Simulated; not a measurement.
# Electrostatic potential of Pd(331)

A slab of Pd(331) between vacuum on both sides (PBE, 22 × 10 k-points in the plane). The curve is the electrostatic potential energy of an electron, averaged over planes parallel to the surface; zero is the Fermi level.

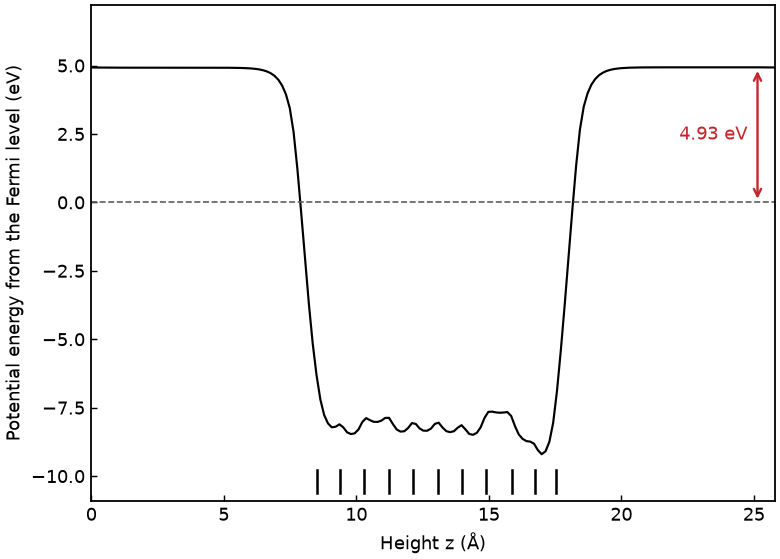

Away from the slab the potential is flat, and its height above the Fermi level is the work function: 4.93 eV on the upper face and 4.92 eV on the lower one. The ticks at the foot mark the 11 atomic layers, 9.1 Å from the first to the last. Near the lower face the layers keep the bulk's spacing, near the upper one they are relaxed. Near the atoms the curve depends on how their cores are smoothed; only its flat parts count here.

Values given without a source come from calculations.

Measured cost: 9.1 min on 4 threads of Arm Neoverse N1, shared host (SCF and DOS, PBE, Pd, 11 atoms, k-mesh 22×10×1, cutoff 420 eV).
